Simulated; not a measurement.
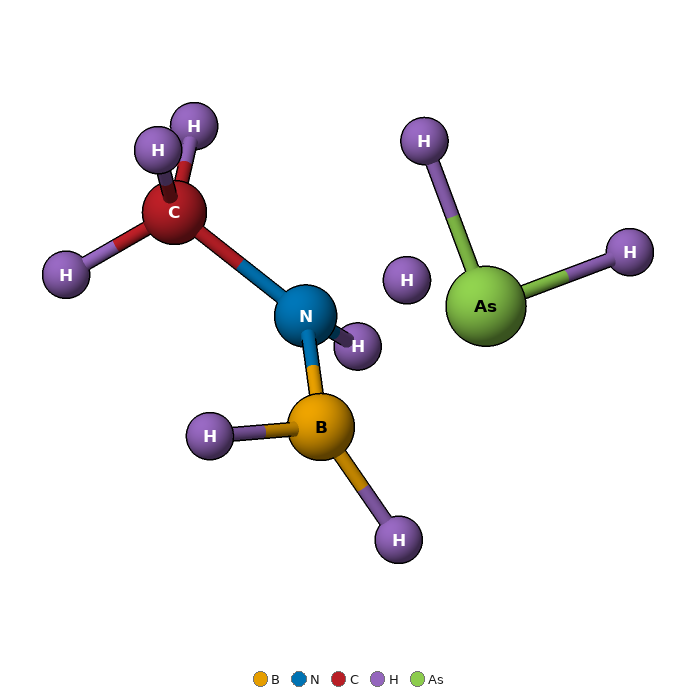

Sticks follow a distance rule. Harmonic vibrations computed with RKS PBE0-D4/def2-TZVP at a stationary point of the same level.

> Is this a minimum or a saddle point?

A first-order saddle point: one imaginary frequency, 1235i cm⁻¹.

> How many vibrational modes are there, and where do they lie?

33 modes: 1235i, 92, 151, 158, 276, 325, 375, 457, 510, 544, 793, 871, 954, 982, 1065, 1079, 1136, 1165, 1181, 1196, 1394, 1459, 1483, 1505, 1611, 2191, 2207, 2552, 2640, 3018, 3082, 3121, 3636 cm⁻¹.

The PBE0-D4/def2-TZVP vibrational analysis behind this (13 atoms in its input) needed 94 s (wall time) on 8 threads of Arm Neoverse V2. The host was shared, so the time is rough. The program was a development build.
